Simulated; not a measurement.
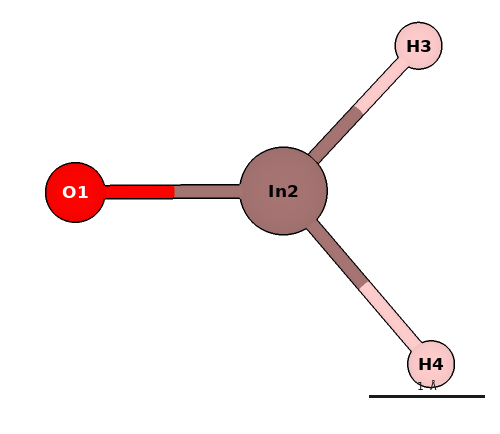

Figure made from data computed with an electronic-structure code.

Orthographic view with a scale bar. Charge −1, singlet. Geometry: atoms displaced at random (about 0.13 Å) from a stationary point of GFN2-xTB.

Reconstruct the coordinates (Å) as seen: x to the right, y up, z towards the viewer, origin at the mean of the atomic positions.

```xyz
4
H2InO
O   -1.97   0.05   0.50
In  -0.16   0.06  -0.01
H    1.01   1.33  -0.59
H    1.12  -1.44   0.11
```

Run time: the CCSD(T)/def2-TZVPPD run behind this (4 atoms in its input) needed 40 s (wall time) on 4 threads (processor not recorded). The program was a development build.
